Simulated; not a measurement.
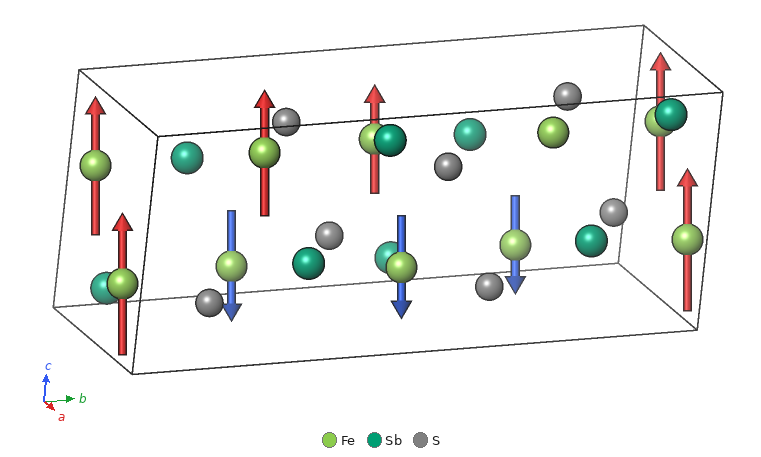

Shown here is a spheres-only view of the crystal, taken slightly off an axis. The frame is the simulation cell; atoms at its boundary are shown with their periodic copies. Arrows are the site magnetic moments above 0.25 μB (those induced on non-metal atoms are left out); longer means larger, and red and blue are up and down (without spin-orbit coupling the axis itself is arbitrary).

This is one of several states within 2 meV/atom of each other for Fe8Sb8S7. Theory: DFT, PAW plane waves, r2SCAN. Numerical settings: a plane-wave cutoff of 500 eV, a 3×2×4 mesh of k-points, Fermi-Dirac smearing of 0.1 eV, collinear spins.

> Describe the spin arrangement.

Ferrimagnetic (within this cell). Site moments: 4 Fe +0.8 to +1.9 μB and 3 Fe −0.5 to −0.9 μB. The net spin moment of the whole cell is 3.2 μB, including what lies between the atoms and on sites without an arrow.

The model is a known structure type with a point defect put in, with the atoms shaken; its atoms and cell weren't optimised. It went into a calculation with the program.

At this level of theory the cell isn't at rest (compressed, at 9 GPa), so its distances can differ from those at equilibrium, the more so the softer the solid, and its magnetic state may change on relaxation.

The run behind this (23 atoms in its input) took 5.2 min (wall time) on 4 threads (processor not recorded). The program was a development build.
